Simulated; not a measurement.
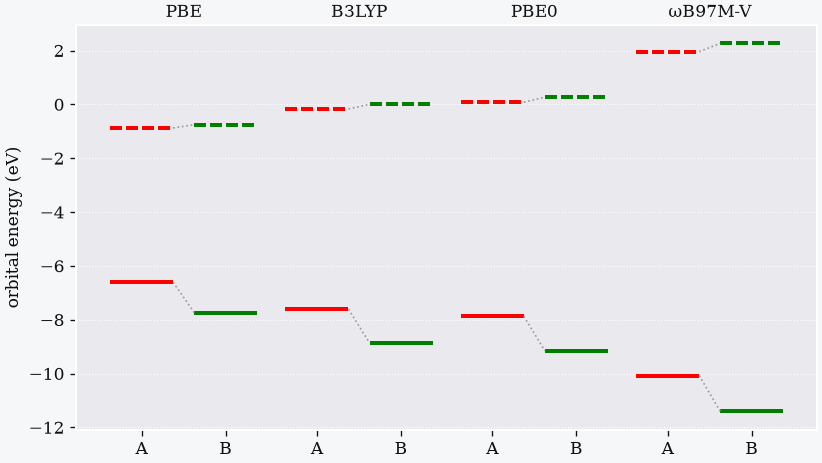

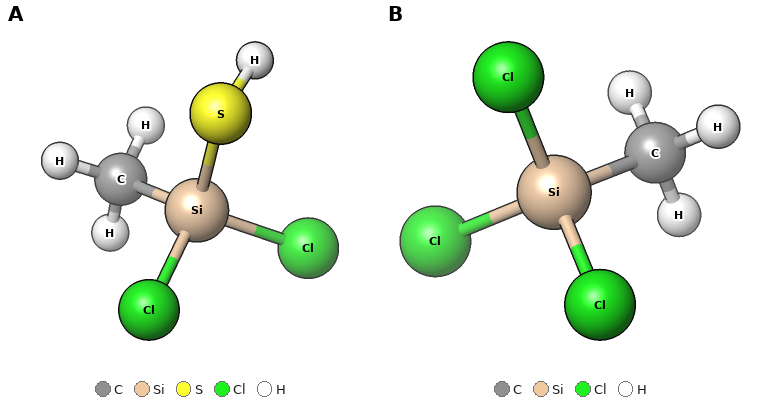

One change: A, CH₄Cl₂SSi (SMILES C[Si](S)(Cl)Cl), becomes B, CH₃Cl₃Si (SMILES C[Si](Cl)(Cl)Cl). SH on Si is replaced by Cl. HOMO (solid) and LUMO (dashed) computed in def2-TZVPP at PBE0-D4/def2-TZVP geometries, both minima by their frequencies, gas phase. Empty levels above zero depend strongly on the basis.

### What does the change do to HOMO and LUMO?

PBE: the HOMO falls by 1.12 eV, the LUMO rises by 0.12 eV, and the separation goes from 5.73 to 6.98 eV. B3LYP: the HOMO falls by 1.25 eV, the LUMO rises by 0.17 eV, and the separation goes from 7.44 to 8.87 eV. PBE0: the HOMO falls by 1.28 eV, the LUMO rises by 0.19 eV, and the separation goes from 7.96 to 9.43 eV. ωB97M-V: the HOMO falls by 1.33 eV, the LUMO rises by 0.31 eV, and the separation goes from 12.04 to 13.67 eV.

### Do the functionals agree on the effect?

They agree on the direction for both levels; the HOMO shift lies between −1.33 and −1.12 eV and the LUMO shift between 0.12 and 0.31 eV, while the separations themselves differ by up to 6.7 eV between functionals.
